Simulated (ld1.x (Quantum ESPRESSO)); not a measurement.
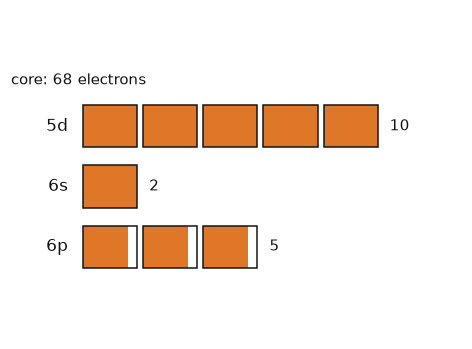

The valence shells of the reference configuration: a box for each of the 2l + 1 orbitals, shaded by the share of the shell that is filled, with the electron count at the right.

Pseudopotential generation for Rn (part 1 of 2)

- system: radon (Rn, Z = 86), core [Xe] 4f14, reference valence 5d10 6s2 6p5 (an ion of charge +1), valence charge 18.
- method: ultrasoft potential, LDA (PZ), fully relativistic, made with ld1.x (Quantum ESPRESSO) 7.5

**The input**
```
 &input
   title='Rn', zed=86., rel=2, dft='PZ', iswitch=3,
   config='[Xe] 4f14 5d10 6s2 6p5', rel_dist='average',
   nld=5, rlderiv=2.30, eminld=-6.0, emaxld=5.0, deld=0.02
 /
 &inputp
   pseudotype=3, tm=.true., lloc=-1, rcloc=1.75,
   nlcc=.true., rcore=0.70,
   file_pseudopw='Rn.UPF', file_wfcaegen='ae.wfc', file_wfcncgen='nc.wfc', file_beta='beta', file_chi='chi', file_wfcusgen='us.wfc'
 /
6
6S  1  0   2.00   0.00  1.30  1.60  0.0
6S  1  0   0.00   0.75  1.30  1.60  0.0
6P  2  1   5.00   0.00  1.55  2.10  0.0
6P  2  1   0.00   1.00  1.55  2.10  0.0
5D  3  2  10.00   0.00  1.10  1.40  0.0
5D  3  2   0.00  -2.60  1.10  1.40  0.0
 &test
   configts(1)='5d10 6s2 6p5'
 /
```

**Input of the test run**
```
 &input
   title='Rn', zed=86., rel=2, dft='PZ', iswitch=2,
   config='[Xe] 4f14 5d10 6s2 6p5', rel_dist='average'
 /
 &test
   file_pseudo='Rn.UPF', nconf=8,
   configts(1)='5d10 6s2 6p5',
   configts(2)='5d10 6s2 6p6',
   configts(3)='5d10 6s2 6p4',
   configts(4)='5d10 6s2 6p3',
   configts(5)='5d10 6s2 6p5.5',
   configts(6)='5d10 6s1 6p6',
   configts(7)='5d9 6s2 6p6',
   configts(8)='5d10 6s2 6p2'
 /
```

Launched with:
```bash
ld1.x < Rn.in > Rn.out
```

**The program's output**
```
     Program LD1 v.7.5
     --------------------------- All-electron run ----------------------------

     Rn
     dirac relativistic calculation

     atomic number is 86.00
     dft =PZ   lsd =0 sic =0 latt =0  beta=0.20 tr2=1.0E-14
     Exchange-correlation= PZ
                           (   1   1   0   0   0   0   0)
     mesh =1285 r(mesh) =  99.05277 a.u. xmin = -7.00 dx = 0.01250
     1 Ry =  13.60569312 eV, c = 137.03599908

     n l j   nl                  e(Ry)          e(Ha)          e(eV)
     Spin orbit split results
     1 0 0.5 1S 1( 2.00)     -7231.5233     -3615.7616    -98389.8866
     2 0 0.5 2S 1( 2.00)     -1316.1883      -658.0941    -17907.6537
     2 1 0.5 2P 1( 2.00)     -1266.4196      -633.2098    -17230.5161
     2 1 1.5 2P 1( 4.00)     -1064.3829      -532.1915    -14481.6674
     3 0 0.5 3S 1( 2.00)      -323.2242      -161.6121     -4397.6894
     3 1 0.5 3P 1( 2.00)      -300.6622      -150.3311     -4090.7171
     3 1 1.5 3P 1( 4.00)      -254.9730      -127.4865     -3469.0847
     4 0 0.5 4S 1( 2.00)       -77.5046       -38.7523     -1054.5039
     4 1 0.5 4P 1( 2.00)       -67.5749       -33.7874      -919.4033
     4 1 1.5 4P 1( 4.00)       -56.0710       -28.0355      -762.8852
     3 2 1.5 3D 1( 4.00)      -218.3397      -109.1698     -2970.6627
     3 2 2.5 3D 1( 6.00)      -208.7709      -104.3854     -2840.4724
     5 0 0.5 5S 1( 2.00)       -15.4618        -7.7309      -210.3691
     5 1 0.5 5P 1( 2.00)       -11.8550        -5.9275      -161.2954
     5 1 1.5 5P 1( 4.00)        -9.4307        -4.7153      -128.3109
     4 2 1.5 4D 1( 4.00)       -40.0025       -20.0012      -544.2615
     4 2 2.5 4D 1( 6.00)       -37.8599       -18.9299      -515.1100
     4 3 2.5 4F 1( 6.00)       -16.8605        -8.4303      -229.3988
     4 3 3.5 4F 1( 8.00)       -16.3427        -8.1713      -222.3532
     5 2 1.5 5D 1( 4.00)        -4.2717        -2.1358       -58.1193
     5 2 2.5 5D 1( 6.00)        -3.9444        -1.9722       -53.6657
     6 0 0.5 6S 1( 2.00)        -2.2719        -1.1360       -30.9108
     6 1 0.5 6P 1( 1.67)        -1.4041        -0.7020       -19.1036
     6 1 1.5 6P 1( 3.33)        -1.1081        -0.5541       -15.0767
     Averaged results
     1 0     1S 1( 2.00)     -7231.5233     -3615.7616    -98389.8866
     2 0     2S 1( 2.00)     -1316.1883      -658.0941    -17907.6537
     2 1     2P 1( 6.00)     -1131.7285      -565.8642    -15397.9503
     3 0     3S 1( 2.00)      -323.2242      -161.6121     -4397.6894
     3 1     3P 1( 6.00)      -270.2027      -135.1014     -3676.2955
     4 0     4S 1( 2.00)       -77.5046       -38.7523     -1054.5039
     4 1     4P 1( 6.00)       -59.9057       -29.9528      -815.0579
     3 2     3D 1(10.00)      -212.5984      -106.2992     -2892.5485
     5 0     5S 1( 2.00)       -15.4618        -7.7309      -210.3691
     5 1     5P 1( 6.00)       -10.2388        -5.1194      -139.3057
     4 2     4D 1(10.00)       -38.7169       -19.3585      -526.7706
     4 3     4F 1(14.00)       -16.5646        -8.2823      -225.3728
     5 2     5D 1(10.00)        -4.0753        -2.0376       -55.4471
     6 0     6S 1( 2.00)        -2.2719        -1.1360       -30.9108
     6 1     6P 1( 5.00)        -1.2068        -0.6034       -16.4190

     final scf error:  8.3E-15 reached in  28 iterations

     Etot =  -47217.166413 Ry,  -23608.583206 Ha, -642422.276346 eV

     Ekin =   56035.239298 Ry,   28017.619649 Ha,  762398.269957 eV
     Encl = -120359.566812 Ry,  -60179.783406 Ha,-1637575.330460 eV
     Eh   =   17930.528686 Ry,    8965.264343 Ha,  243957.270840 eV
     Exc  =    -823.367585 Ry,    -411.683792 Ha,  -11202.486683 eV

     normalization and overlap integrals

     s(1S/1S) =  1.000000  <r> =   0.0150  <r2> =    0.0003  r(max) =   0.0092
     s(2S/2S) =  1.000000  <r> =   0.0625  <r2> =    0.0047  r(max) =   0.0534
     s(2P/2P) =  1.000000  <r> =   0.0510  <r2> =    0.0033  r(max) =   0.0396
     s(2P/2P) =  1.000000  <r> =   0.0605  <r2> =    0.0045  r(max) =   0.0472
     s(3S/3S) =  1.000000  <r> =   0.1626  <r2> =    0.0304  r(max) =   0.1508
     s(3P/3P) =  1.000000  <r> =   0.1533  <r2> =    0.0275  r(max) =   0.1399
     s(3P/3P) =  1.000000  <r> =   0.1704  <r2> =    0.0337  r(max) =   0.1566
     s(4S/4S) =  1.000000  <r> =   0.3566  <r2> =    0.1437  r(max) =   0.3398
     s(4P/4P) =  1.000000  <r> =   0.3564  <r2> =    0.1447  r(max) =   0.3356
     s(4P/4P) =  1.000000  <r> =   0.3919  <r2> =    0.1745  r(max) =   0.3663
     s(3D/3D) =  1.000000  <r> =   0.1475  <r2> =    0.0255  r(max) =   0.1219
     s(3D/3D) =  1.000000  <r> =   0.1527  <r2> =    0.0272  r(max) =   0.1250
     s(5S/5S) =  1.000000  <r> =   0.7688  <r2> =    0.6617  r(max) =   0.7194
     s(5P/5P) =  1.000000  <r> =   0.8106  <r2> =    0.7393  r(max) =   0.7469
     s(5P/5P) =  1.000000  <r> =   0.8955  <r2> =    0.9023  r(max) =   0.8254
     s(4D/4D) =  1.000000  <r> =   0.3926  <r2> =    0.1779  r(max) =   0.3572
     s(4D/4D) =  1.000000  <r> =   0.4036  <r2> =    0.1878  r(max) =   0.3663
     s(4F/4F) =  1.000000  <r> =   0.4044  <r2> =    0.1938  r(max) =   0.3192
     s(4F/4F) =  1.000000  <r> =   0.4102  <r2> =    0.1993  r(max) =   0.3232
     s(5D/5D) =  1.000000  <r> =   1.0570  <r2> =    1.2789  r(max) =   0.9237
     s(5D/5D) =  1.000000  <r> =   1.0920  <r2> =    1.3658  r(max) =   0.9471
     s(6S/6S) =  1.000000  <r> =   1.8361  <r2> =    3.7838  r(max) =   1.6416
     s(6P/6P) =  1.000000  <r> =   2.1450  <r2> =    5.2094  r(max) =   1.8601
     s(6P/6P) =  1.000000  <r> =   2.4345  <r2> =    6.7124  r(max) =   2.0816

     ------------------------ End of All-electron run ------------------------

     --------------------- Generating US pseudopotential ---------------------

      Generating local potential from pseudized AE potential:
      Matching radius rcloc =   1.7500

      Local pseudo, rcloc= 1.769 Estimated cut-off energy=     7.84 Ry

      Computing core charge for nlcc:

       r > 0.70 : true rho core
       r < 0.70 : rho core = a sin(br)/r    a=  53.60  b=   3.49

      Integrated core pseudo-charge :  18.15

     Fully relativistic calculation: |psi|^2

     Wfc 6S LC norm =  0.99982472 SC norm =  0.00017259 missing  0.00000268

     Wfc 6P LC norm =  0.99987362 SC norm =  0.00012572 missing  0.00000066

     Wfc 6P LC norm =  0.99990267 SC norm =  0.00009037 missing  0.00000697

     Wfc 5D LC norm =  0.99951596 SC norm =  0.00048400 missing  0.00000004

     Wfc 5D LC norm =  0.99954397 SC norm =  0.00045572 missing  0.00000031

      Wfc   6S  rcut= 1.311  Using Troullier-Martins method
      Wfc-us  6S rcutus= 1.601  Estimated cut-off energy=    17.10 Ry

      Wfc   6S  rcut= 1.311  Using Troullier-Martins method
      Wfc-us  6S rcutus= 1.601  Estimated cut-off energy=    21.34 Ry

      Wfc   6P  rcut= 1.562  Using Troullier-Martins method
      Wfc-us  6P rcutus= 2.108  Estimated cut-off energy=    17.44 Ry

      Wfc   6P  rcut= 1.562  Using Troullier-Martins method
      Wfc-us  6P rcutus= 2.108  Estimated cut-off energy=    16.88 Ry

      Wfc   6P  rcut= 1.562  Using Troullier-Martins method
      Wfc-us  6P rcutus= 2.108  Estimated cut-off energy=    24.18 Ry

      Wfc   6P  rcut= 1.562  Using Troullier-Martins method
      Wfc-us  6P rcutus= 2.108  Estimated cut-off energy=    20.93 Ry

      Wfc   5D  rcut= 1.100  Using Troullier-Martins method
      Wfc-us  5D rcutus= 1.413  Estimated cut-off energy=    59.73 Ry

      Wfc   5D  rcut= 1.100  Using Troullier-Martins method
      Wfc-us  5D rcutus= 1.413  Estimated cut-off energy=    59.43 Ry

      Wfc   5D  rcut= 1.100  Using Troullier-Martins method
      Wfc-us  5D rcutus= 1.413  Estimated cut-off energy=    71.53 Ry

      Wfc   5D  rcut= 1.100  Using Troullier-Martins method
      Wfc-us  5D rcutus= 1.413  Estimated cut-off energy=    67.03 Ry

     ------------------- End of pseudopotential generation -------------------

     --------------------------- All-electron run ----------------------------

     Rn
     dirac relativistic calculation

     atomic number is 86.00
     dft =PZ   lsd =0 sic =0 latt =0  beta=0.20 tr2=1.0E-14
     Exchange-correlation= PZ
                           (   1   1   0   0   0   0   0)
     mesh =1285 r(mesh) =  99.05277 a.u. xmin = -7.00 dx = 0.01250
     1 Ry =  13.60569312 eV, c = 137.03599908

     n l j   nl                  e(Ry)          e(Ha)          e(eV)
     Spin orbit split results
     1 0 0.5 1S 1( 2.00)     -7231.5233     -3615.7616    -98389.8866
     2 0 0.5 2S 1( 2.00)     -1316.1883      -658.0941    -17907.6537
     2 1 0.5 2P 1( 2.00)     -1266.4196      -633.2098    -17230.5161
     2 1 1.5 2P 1( 4.00)     -1064.3829      -532.1915    -14481.6674
     3 0 0.5 3S 1( 2.00)      -323.2242      -161.6121     -4397.6894
     3 1 0.5 3P 1( 2.00)      -300.6622      -150.3311     -4090.7171
     3 1 1.5 3P 1( 4.00)      -254.9730      -127.4865     -3469.0847
     4 0 0.5 4S 1( 2.00)       -77.5046       -38.7523     -1054.5039
     4 1 0.5 4P 1( 2.00)       -67.5749       -33.7874      -919.4033
     4 1 1.5 4P 1( 4.00)       -56.0710       -28.0355      -762.8852
     3 2 1.5 3D 1( 4.00)      -218.3397      -109.1698     -2970.6627
     3 2 2.5 3D 1( 6.00)      -208.7709      -104.3854     -2840.4724
     5 0 0.5 5S 1( 2.00)       -15.4618        -7.7309      -210.3691
     5 1 0.5 5P 1( 2.00)       -11.8550        -5.9275      -161.2954
     5 1 1.5 5P 1( 4.00)        -9.4307        -4.7153      -128.3109
     4 2 1.5 4D 1( 4.00)       -40.0025       -20.0012      -544.2615
     4 2 2.5 4D 1( 6.00)       -37.8599       -18.9299      -515.1100
     4 3 2.5 4F 1( 6.00)       -16.8605        -8.4303      -229.3988
     4 3 3.5 4F 1( 8.00)       -16.3427        -8.1713      -222.3532
     5 2 1.5 5D 1( 4.00)        -4.2717        -2.1358       -58.1193
     5 2 2.5 5D 1( 6.00)        -3.9444        -1.9722       -53.6657
     6 0 0.5 6S 1( 2.00)        -2.2719        -1.1360       -30.9108
     6 1 0.5 6P 1( 1.67)        -1.4041        -0.7020       -19.1036
     6 1 1.5 6P 1( 3.33)        -1.1081        -0.5541       -15.0767
     Averaged results
     1 0     1S 1( 2.00)     -7231.5233     -3615.7616    -98389.8866
     2 0     2S 1( 2.00)     -1316.1883      -658.0941    -17907.6537
     2 1     2P 1( 6.00)     -1131.7285      -565.8642    -15397.9503
     3 0     3S 1( 2.00)      -323.2242      -161.6121     -4397.6894
     3 1     3P 1( 6.00)      -270.2027      -135.1014     -3676.2955
     4 0     4S 1( 2.00)       -77.5046       -38.7523     -1054.5039
     4 1     4P 1( 6.00)       -59.9057       -29.9528      -815.0579
     3 2     3D 1(10.00)      -212.5984      -106.2992     -2892.5485
     5 0     5S 1( 2.00)       -15.4618        -7.7309      -210.3691
     5 1     5P 1( 6.00)       -10.2388        -5.1194      -139.3057
     4 2     4D 1(10.00)       -38.7169       -19.3585      -526.7706
     4 3     4F 1(14.00)       -16.5646        -8.2823      -225.3728
     5 2     5D 1(10.00)        -4.0753        -2.0376       -55.4471
     6 0     6S 1( 2.00)        -2.2719        -1.1360       -30.9108
     6 1     6P 1( 5.00)        -1.2068        -0.6034       -16.4190

     final scf error:  8.3E-15 reached in  28 iterations

     Etot =  -47217.166413 Ry,  -23608.583206 Ha, -642422.276346 eV

     Ekin =   56035.239298 Ry,   28017.619649 Ha,  762398.269957 eV
     Encl = -120359.566812 Ry,  -60179.783406 Ha,-1637575.330460 eV
     Eh   =   17930.528686 Ry,    8965.264343 Ha,  243957.270840 eV
     Exc  =    -823.367585 Ry,    -411.683792 Ha,  -11202.486683 eV

     normalization and overlap integrals

     s(1S/1S) =  1.000000  <r> =   0.0150  <r2> =    0.0003  r(max) =   0.0092
     s(2S/2S) =  1.000000  <r> =   0.0625  <r2> =    0.0047  r(max) =   0.0534
     s(2P/2P) =  1.000000  <r> =   0.0510  <r2> =    0.0033  r(max) =   0.0396
     s(2P/2P) =  1.000000  <r> =   0.0605  <r2> =    0.0045  r(max) =   0.0472
     s(3S/3S) =  1.000000  <r> =   0.1626  <r2> =    0.0304  r(max) =   0.1508
     s(3P/3P) =  1.000000  <r> =   0.1533  <r2> =    0.0275  r(max) =   0.1399
     s(3P/3P) =  1.000000  <r> =   0.1704  <r2> =    0.0337  r(max) =   0.1566
     s(4S/4S) =  1.000000  <r> =   0.3566  <r2> =    0.1437  r(max) =   0.3398
     s(4P/4P) =  1.000000  <r> =   0.3564  <r2> =    0.1447  r(max) =   0.3356
     s(4P/4P) =  1.000000  <r> =   0.3919  <r2> =    0.1745  r(max) =   0.3663
     s(3D/3D) =  1.000000  <r> =   0.1475  <r2> =    0.0255  r(max) =   0.1219
     s(3D/3D) =  1.000000  <r> =   0.1527  <r2> =    0.0272  r(max) =   0.1250
     s(5S/5S) =  1.000000  <r> =   0.7688  <r2> =    0.6617  r(max) =   0.7194
     s(5P/5P) =  1.000000  <r> =   0.8106  <r2> =    0.7393  r(max) =   0.7469
     s(5P/5P) =  1.000000  <r> =   0.8955  <r2> =    0.9023  r(max) =   0.8254
     s(4D/4D) =  1.000000  <r> =   0.3926  <r2> =    0.1779  r(max) =   0.3572
     s(4D/4D) =  1.000000  <r> =   0.4036  <r2> =    0.1878  r(max) =   0.3663
     s(4F/4F) =  1.000000  <r> =   0.4044  <r2> =    0.1938  r(max) =   0.3192
     s(4F/4F) =  1.000000  <r> =   0.4102  <r2> =    0.1993  r(max) =   0.3232
     s(5D/5D) =  1.000000  <r> =   1.0570  <r2> =    1.2789  r(max) =   0.9237
     s(5D/5D) =  1.000000  <r> =   1.0920  <r2> =    1.3658  r(max) =   0.9471
     s(6S/6S) =  1.000000  <r> =   1.8361  <r2> =    3.7838  r(max) =   1.6416
     s(6P/6P) =  1.000000  <r> =   2.1450  <r2> =    5.2094  r(max) =   1.8601
     s(6P/6P) =  1.000000  <r> =   2.4345  <r2> =    6.7124  r(max) =   2.0816

     ------------------------ End of All-electron run ------------------------

     Computing logarithmic derivative in   2.28627
     Computing logarithmic derivative in   2.28627
     Computing the partial wave expansion
     R is outside the sphere for l=    0 j= 0.50
     R is outside the sphere for l=    0 j= 0.50
     R is outside the sphere for l=    1 j= 0.50
     R is outside the sphere for l=    1 j= 0.50
     R is outside the sphere for l=    1 j= 1.50
     R is outside the sphere for l=    1 j= 1.50
     R is outside the sphere for l=    2 j= 1.50
     R is outside the sphere for l=    2 j= 1.50
     R is outside the sphere for l=    2 j= 2.50
     R is outside the sphere for l=    2 j= 2.50

     ---------------------- Testing the pseudopotential ----------------------

     Rn
     dirac relativistic calculation

     atomic number is 86.00   valence charge is 18.00
     dft =PZ   lsd =0 sic =0 latt =0  beta=0.20 tr2=1.0E-14
     mesh =1285 r(mesh) =  99.05277 xmin = -7.00 dx = 0.01250

     n l  j  nl             e AE (Ry)       e PS (Ry)    De AE-PS (Ry)
     3 2 1.5 5D   1( 4.00)       -4.27169       -4.27169       -0.00000
     3 2 2.5 5D   1( 6.00)       -3.94435       -3.94436        0.00000
     1 0 0.5 6S   1( 2.00)       -2.27190       -2.27191        0.00001
     2 1 0.5 6P   1( 1.67)       -1.40409       -1.40409        0.00000
     2 1 1.5 6P   1( 3.33)       -1.10811       -1.10812        0.00000

     eps = 2.7E-17  iter =  4

     Etot =  -47217.166413 Ry,  -23608.583206 Ha, -642422.276346 eV
     Etotps =  -268.203517 Ry,    -134.101758 Ha,   -3649.094742 eV

     Ekin =      97.649227 Ry,      48.824614 Ha,    1328.585419 eV
     Encl =    -444.550550 Ry,    -222.275275 Ha,   -6048.418363 eV
     Ehrt =     173.268588 Ry,      86.634294 Ha,    2357.439238 eV
     Ecxc =     -76.272141 Ry,     -38.136071 Ha,   -1037.735351 eV
     (Ecc =     -47.380016 Ry,     -23.690008 Ha,    -644.637952 eV)
     Epseu=     -18.298640 Ry,      -9.149320 Ha,    -248.965685 eV

     ---------------------- End of pseudopotential test ----------------------
```

**Output of the test run (extracts)**
```
     ---------------------- Testing the pseudopotential ----------------------

     Rn
     dirac relativistic calculation

     atomic number is 86.00   valence charge is 18.00
     dft =PZ   lsd =0 sic =0 latt =0  beta=0.20 tr2=1.0E-14
     mesh =1285 r(mesh) =  99.05277 xmin = -7.00 dx = 0.01250

     n l  j  nl             e AE (Ry)       e PS (Ry)    De AE-PS (Ry)
     3 2 1.5 5D   1( 4.00)       -4.27169       -4.27169       -0.00000
     3 2 2.5 5D   1( 6.00)       -3.94435       -3.94436        0.00000
     1 0 0.5 6S   1( 2.00)       -2.27190       -2.27191        0.00001
     2 1 0.5 6P   1( 1.67)       -1.40409       -1.40409        0.00000
     2 1 1.5 6P   1( 3.33)       -1.10811       -1.10812        0.00000

     eps = 2.7E-17  iter =  4

     Etot =  -47217.166412 Ry,  -23608.583206 Ha, -642422.276345 eV
     Etotps =  -268.203517 Ry,    -134.101758 Ha,   -3649.094742 eV

     Ekin =      97.649227 Ry,      48.824614 Ha,    1328.585419 eV
     Encl =    -444.550550 Ry,    -222.275275 Ha,   -6048.418363 eV
     Ehrt =     173.268588 Ry,      86.634294 Ha,    2357.439238 eV
     Ecxc =     -76.272141 Ry,     -38.136071 Ha,   -1037.735351 eV
     (Ecc =     -47.380016 Ry,     -23.690008 Ha,    -644.637952 eV)
     Epseu=     -18.298640 Ry,      -9.149320 Ha,    -248.965685 eV

     ---------------------- End of pseudopotential test ----------------------

     ---------------------- Testing the pseudopotential ----------------------

     Rn
     dirac relativistic calculation

     atomic number is 86.00   valence charge is 18.00
     dft =PZ   lsd =0 sic =0 latt =0  beta=0.20 tr2=1.0E-14
     mesh =1285 r(mesh) =  99.05277 xmin = -7.00 dx = 0.01250

     n l  j  nl             e AE (Ry)       e PS (Ry)    De AE-PS (Ry)
     3 2 1.5 5D   1( 4.00)       -3.58087       -3.58141        0.00054
     3 2 2.5 5D   1( 6.00)       -3.25432       -3.25481        0.00049
     1 0 0.5 6S   1( 2.00)       -1.61696       -1.61693       -0.00004
     2 1 0.5 6P   1( 2.00)       -0.77754       -0.77758        0.00004
     2 1 1.5 6P   1( 4.00)       -0.51151       -0.51151        0.00000

     eps = 3.4E-15  iter = 16

     Etot =  -47218.064128 Ry,  -23609.032064 Ha, -642434.490389 eV
     Etotps =  -269.101242 Ry,    -134.550621 Ha,   -3661.308914 eV
     dEtot_ae =      -0.897716 Ry
     dEtot_ps =      -0.897725 Ry,   Delta E=       0.000009 Ry

     Ekin =      97.909545 Ry,      48.954772 Ha,    1332.127222 eV
     Encl =    -457.034207 Ry,    -228.517104 Ha,   -6218.267169 eV
     Ehrt =     184.991477 Ry,      92.495738 Ha,    2516.937262 eV
     Ecxc =     -76.888148 Ry,     -38.444074 Ha,   -1046.116550 eV
     (Ecc =     -47.380016 Ry,     -23.690008 Ha,    -644.637952 eV)
     Epseu=     -18.079908 Ry,      -9.039954 Ha,    -245.989678 eV

     ---------------------- End of pseudopotential test ----------------------

     ---------------------- Testing the pseudopotential ----------------------

     Rn
     dirac relativistic calculation

     atomic number is 86.00   valence charge is 18.00
     dft =PZ   lsd =0 sic =0 latt =0  beta=0.20 tr2=1.0E-14
     mesh =1285 r(mesh) =  99.05277 xmin = -7.00 dx = 0.01250

     n l  j  nl             e AE (Ry)       e PS (Ry)    De AE-PS (Ry)
     3 2 1.5 5D   1( 4.00)       -5.04221       -5.04152       -0.00069
     3 2 2.5 5D   1( 6.00)       -4.71361       -4.71298       -0.00063
     1 0 0.5 6S   1( 2.00)       -2.99161       -2.99177        0.00016
     2 1 0.5 6P   1( 1.33)       -2.09187       -2.09177       -0.00010
     2 1 1.5 6P   1( 2.67)       -1.76437       -1.76439        0.00002

     eps = 8.6E-15  iter = 17

     Etot =  -47215.630667 Ry,  -23607.815334 Ha, -642401.381464 eV
     Etotps =  -266.667764 Ry,    -133.333882 Ha,   -3628.199766 eV
     dEtot_ae =       1.535745 Ry
     dEtot_ps =       1.535752 Ry,   Delta E=      -0.000007 Ry

     Ekin =      97.258905 Ry,      48.629453 Ha,    1323.274820 eV
     Encl =    -430.593051 Ry,    -215.296526 Ha,   -5858.516916 eV
     Ehrt =     160.935890 Ry,      80.467945 Ha,    2189.644335 eV
     Ecxc =     -75.571756 Ry,     -37.785878 Ha,   -1028.206117 eV
     (Ecc =     -47.380016 Ry,     -23.690008 Ha,    -644.637952 eV)
     Epseu=     -18.697753 Ry,      -9.348876 Ha,    -254.395888 eV

     ---------------------- End of pseudopotential test ----------------------
```

(Continued in part 2.) Outcome of the run: generated, with a ghost state.

Time and hardware: the run behind this needed 2.7 s on one thread (processor not recorded).
